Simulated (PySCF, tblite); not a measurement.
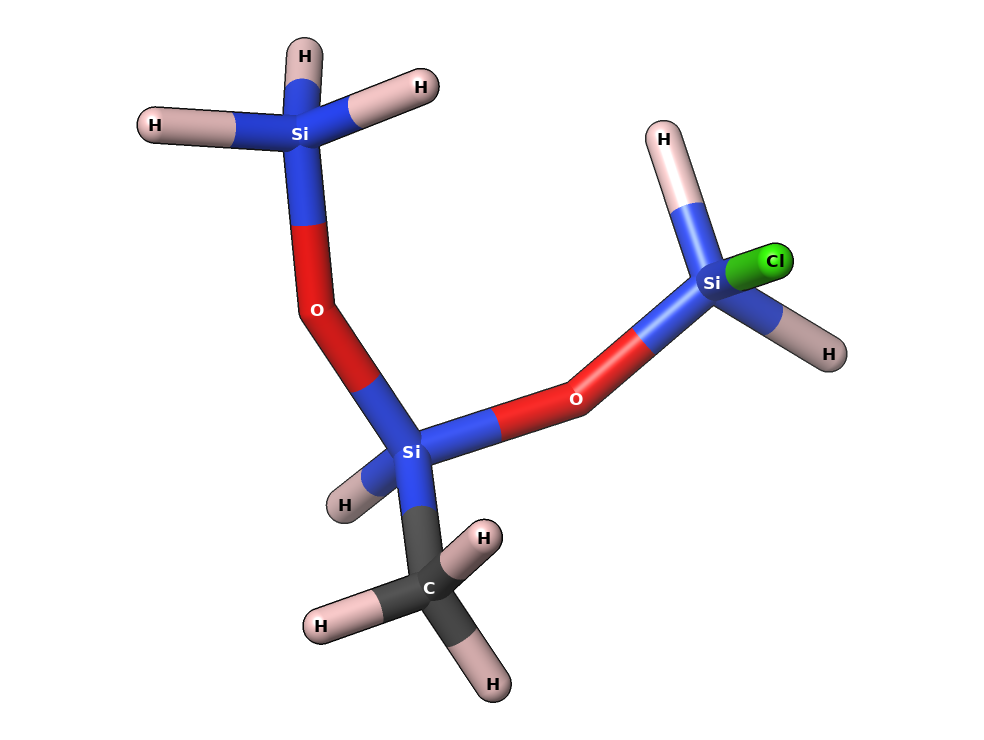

The picture shows a molecular structure as a stick model.

The computed structure is the end point of a GFN2-xTB optimisation. A GFN2-xTB frequency run at this geometry shows a minimum.

**Which formula does it have?**

CH9ClO2Si3, 16 atoms: 1 carbon, 9 hydrogen, 1 chlorine, 2 oxygen and 3 silicon.

**Describe its rings.**

It has no ring.

The parts below concern this one geometry. Atoms keep their numbers from picture to picture.

**Geometry**

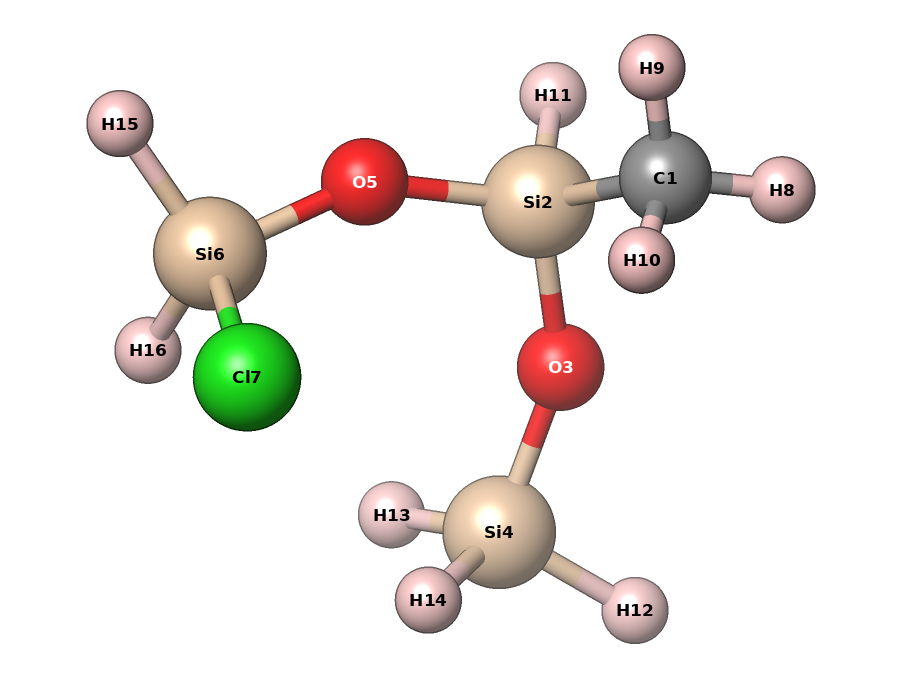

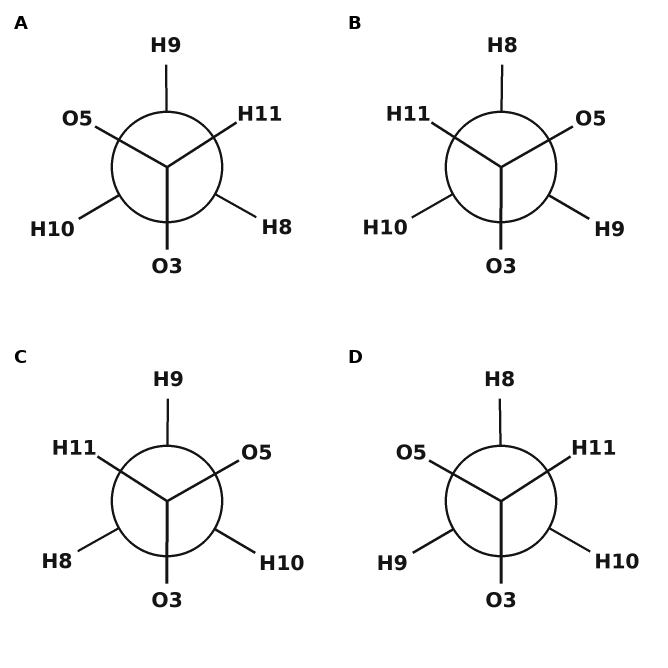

Atoms fade into the background with distance from the viewer. Bonds that would overlap in a projection are set slightly apart. A GFN2-xTB frequency run at this geometry shows a minimum.

**Which Newman projection shows the view along Si2–C1, with Si2 in front?**

C. The torsion angle O3–Si2–C1–H8 is 61°, synclinal (gauche).

**Excitation**

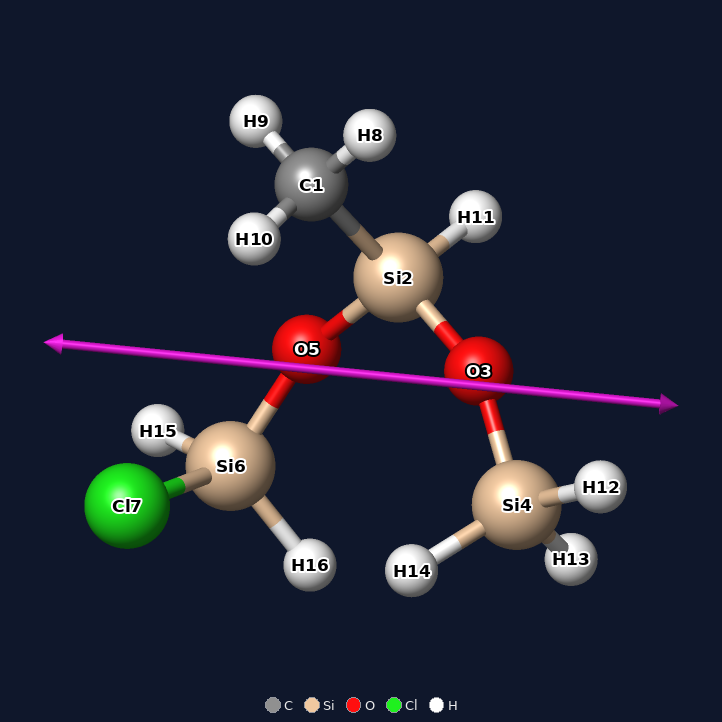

The double arrow shows the direction of the transition dipole to excited singlet state 5 (its length means nothing). A GFN2-xTB frequency run at this geometry shows a minimum. Properties computed with TDDFT B3LYP/def2-SVPD, vertical, gas phase, core orbitals frozen in the response (PySCF 2.14.0).

**How is the transition polarised?**

Close to the long direction Si4···Cl7.

**Where does the transition lie, and how strong is it?**

7.69 eV (161 nm), oscillator strength 0.015, mainly HOMO → LUMO+2 (weight 0.57); transition dipole 0.72 D.

**NMR shielding**

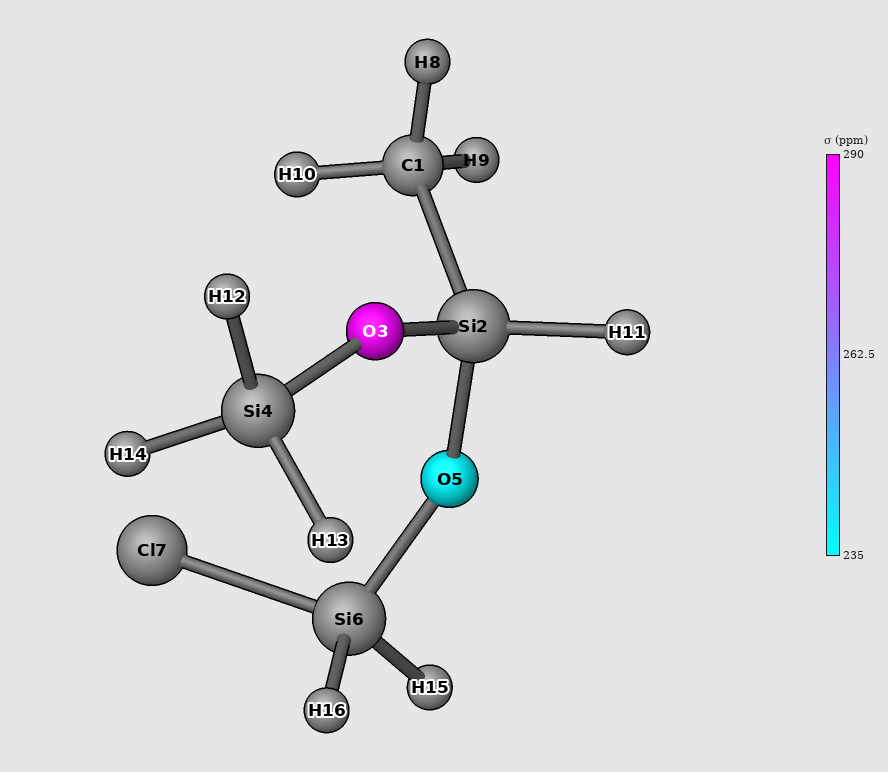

Atoms are coloured by their isotropic NMR shieldings (O only, the others grey). A GFN2-xTB frequency run at this geometry shows a minimum. Method: GIAO PBE0/pcSseg-1 NMR shielding, non-relativistic, gas phase (PySCF 2.14.0).

List the isotropic NMR shieldings of the O atoms.

```
atom  σ (ppm)
  O3    288.4
  O5    236.4
```

**Charges**

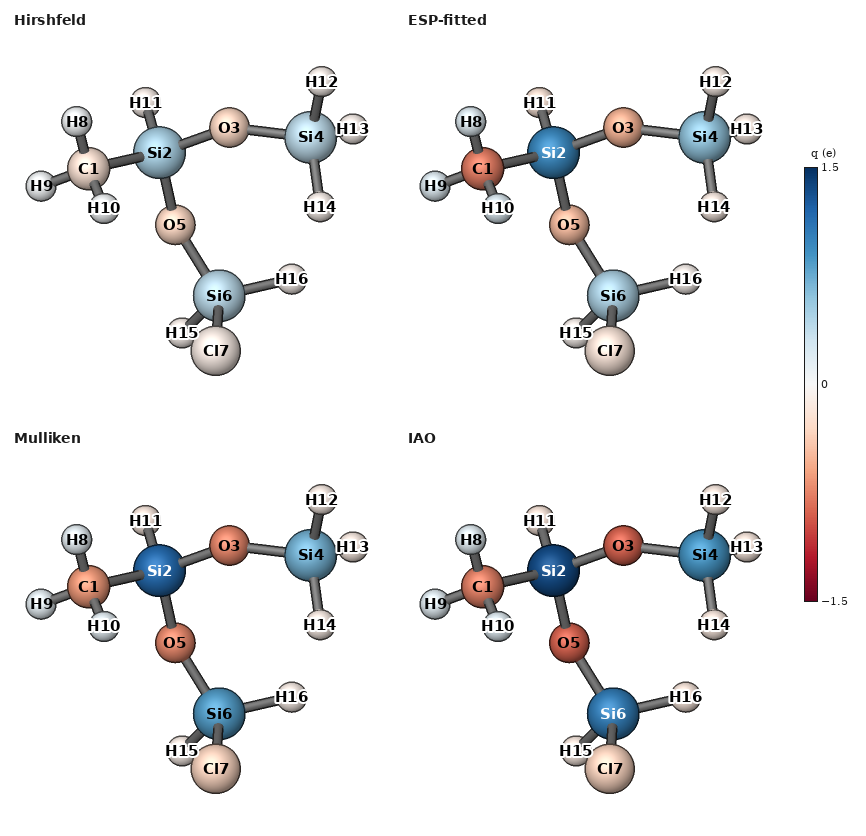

Atomic charges of one calculation by 4 schemes, on one colour scale. A GFN2-xTB frequency run at this geometry shows a minimum. Computed with PBE0/pcSseg-1 (PySCF 2.14.0).

**Which scheme gives the most polar picture (largest mean size of the charges)?**

The IAO charges are the largest in size here, and the Hirshfeld charges the smallest.

**On which atom do the schemes disagree most?**

On Si2 (from 0.48 to 1.34 e).

List the charges (e), one line for each set of equivalent atoms.

| atom | Hirshfeld | ESP-fitted | Mulliken | IAO |
| --- | --- | --- | --- | --- |
| C1 | −0.22 | −0.78 | −0.66 | −0.76 |
| Si2 | 0.48 | 0.97 | 1.16 | 1.34 |
| O3 | −0.31 | −0.52 | −0.74 | −0.89 |
| Si4 | 0.39 | 0.60 | 0.71 | 0.88 |
| O5 | −0.31 | −0.46 | −0.73 | −0.89 |
| Si6 | 0.40 | 0.46 | 0.84 | 1.03 |
| Cl7 | −0.11 | −0.18 | −0.32 | −0.32 |
| H8 | 0.05 | 0.18 | 0.14 | 0.16 |
| H9 | 0.05 | 0.18 | 0.14 | 0.16 |
| H10 | 0.05 | 0.21 | 0.15 | 0.16 |
| H11 | −0.09 | −0.19 | −0.15 | −0.17 |
| H12 | −0.08 | −0.11 | −0.11 | −0.13 |
| H13 | −0.08 | −0.12 | −0.12 | −0.15 |
| H14 | −0.08 | −0.12 | −0.11 | −0.15 |
| H15 | −0.07 | −0.06 | −0.10 | −0.14 |
| H16 | −0.07 | −0.06 | −0.10 | −0.15 |

Mulliken values depend strongly on the basis set and can even reverse the polarity of a bond. The geometry is semi-empirical. Around Si such bond lengths and angles can be off by a tenth of an ångström or more and by several degrees, and values that hang on the shape move with them.

Wall times with 16 atoms in the input: PBE0/pcSseg-1 NMR shielding in PySCF, 60 s; TDDFT B3LYP/def2-SVPD in PySCF, 98 s. They ran on one thread of Arm Neoverse N1. The times give a sense of scale, and aren't a controlled comparison. The hosts were shared with other jobs, which can slow a run.
